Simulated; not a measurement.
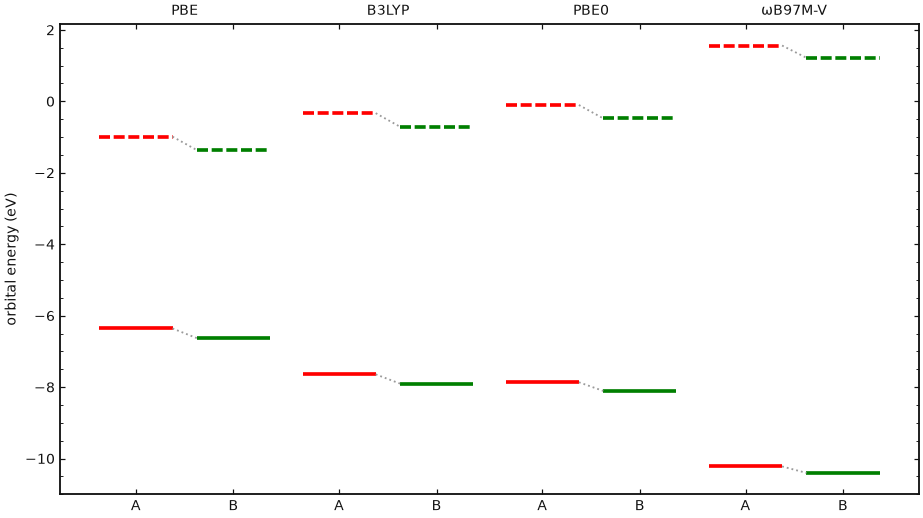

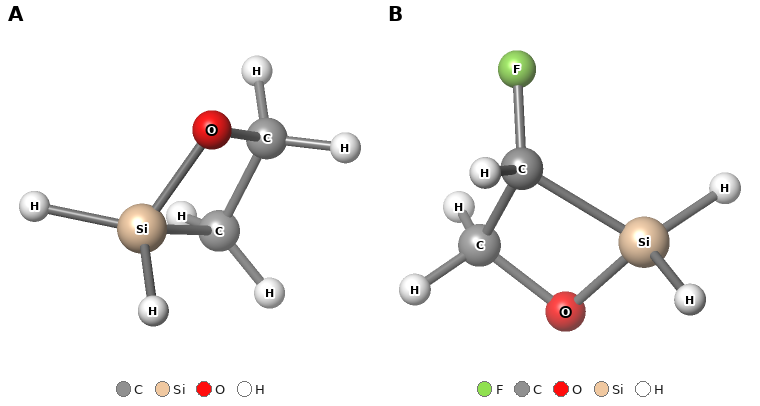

One change: A, C₂H₆OSi (SMILES C1C[SiH2]O1), becomes B, C₂H₅FOSi (SMILES F[C@H]1CO[SiH2]1). H on C is replaced by F. HOMO (solid) and LUMO (dashed) computed in def2-TZVPP at PBE0-D4/def2-TZVP geometries, both minima by their frequencies, gas phase. Empty levels above zero depend strongly on the basis.

Question: What does the change do to HOMO and LUMO?

Answer: PBE: the HOMO falls by 0.27 eV, the LUMO falls by 0.38 eV, and the separation goes from 5.37 to 5.26 eV. B3LYP: the HOMO falls by 0.26 eV, the LUMO falls by 0.38 eV, and the separation goes from 7.31 to 7.19 eV. PBE0: the HOMO falls by 0.24 eV, the LUMO falls by 0.38 eV, and the separation goes from 7.76 to 7.63 eV. ωB97M-V: the HOMO falls by 0.18 eV, the LUMO falls by 0.34 eV, and the separation goes from 11.78 to 11.62 eV.

Question: Do the functionals agree on the effect?

Answer: They agree on the direction for both levels; the HOMO shift lies between −0.27 and −0.18 eV and the LUMO shift between −0.38 and −0.34 eV, while the separations themselves differ by up to 6.4 eV between functionals.
